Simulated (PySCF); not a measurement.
Run report: Zn³⁺, atomic calculation

Zn³⁺, configuration 1s2 2s2 2p6 3s2 3p6 3d9, multiplicity 2. Computed at this level: unrestricted PBE0, aug-cc-pV5Z-PP with ECP10, scalar-relativistic core potential (PySCF).

### Input file
```python
from pyscf import gto, scf, dft, mp, cc
import basis_set_exchange as bse
txt = bse.get_basis("aug-cc-pV5Z-PP", elements=["Zn"], fmt="nwchem", header=False)
cut = txt.index("\nECP")
mol = gto.M(atom="Zn 0 0 0", charge=3, spin=1, symmetry="D2h",
            basis=gto.basis.parse(txt[:cut]),
            ecp={"Zn": gto.basis.parse_ecp(txt[cut:])})
mf = dft.UKS(mol, xc="PBE0")
mf.irrep_nelec = {'Ag': (3, 2), 'B1g': (1, 1), 'B2g': (1, 1), 'B3g': (1, 1), 'B1u': (1, 1), 'B2u': (1, 1), 'B3u': (1, 1)}
mf.kernel()
```

The script is an equivalent of what the driver set up; the driver started from orbitals of its own, so the log can be shorter than this script's would be, and it computed the properties (radii, ⟨L²⟩, response) afterwards. It held the occupations shell by shell, which the script's counts by irreducible representation don't always enforce.

Hardware: 1 CPU thread, shared host.

The run was one of a batch that the task file lists, launched with:
```bash
OMP_NUM_THREADS=1 python <driver script> TASK.json OUT
```

### Log (extracts)
```
damping factor = 0
level_shift factor = 0
DIIS = <class 'pyscf.scf.diis.CDIIS'>
diis_start_cycle = 1
diis_space = 10
diis_damp = 0
SCF conv_tol = 1e-09
SCF conv_tol_grad = None
number electrons alpha = 9  beta = 8
XC functionals = PBE0
    C. Adamo and V. Barone.,  J. Chem. Phys. 110, 6158 (1999)
    M. Ernzerhof and G. E. Scuseria.,  J. Chem. Phys. 110, 5029 (1999)
cycle= 1 E= -224.596505361863  delta_E= -0.0111  |g|= 0.0334  |ddm|= 0.0831
cycle= 2 E= -224.596552722275  delta_E= -4.74e-05  |g|= 0.0286  |ddm|= 0.0153
cycle= 3 E= -224.59663638145  delta_E= -8.37e-05  |g|= 0.00733  |ddm|= 0.00712
cycle= 4 E= -224.596641452829  delta_E= -5.07e-06  |g|= 0.000198  |ddm|= 0.00127
cycle= 5 E= -224.596641465631  delta_E= -1.28e-08  |g|= 3.92e-05  |ddm|= 0.000136
cycle= 6 E= -224.596641466126  delta_E= -4.95e-10  |g|= 6.16e-06  |ddm|= 3e-05
converged SCF energy = -224.596641466126  <S^2> = 0.75053824  2S+1 = 2.0005382
```

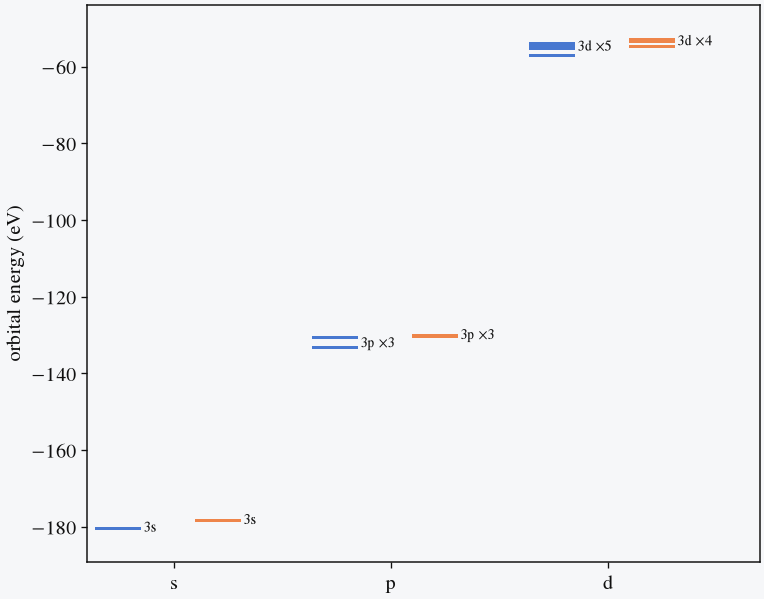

Orbital energies of the mean field, from the top down to −180.3 eV, by angular momentum, α spin at the left of each column and β at the right; ×n counts the orbitals under one label. The highest filled orbital is 3d β at −52.7 eV, the lowest empty one d β at −45.5 eV.

### Summary

- outcome: converged
- total energy (valence electrons, under a core potential): −224.596641 hartree
- ⟨S²⟩: 0.751
- ⟨L²⟩: 6.01
- SCF iterations: 6
- CPU time: 15 s (integrals apart)
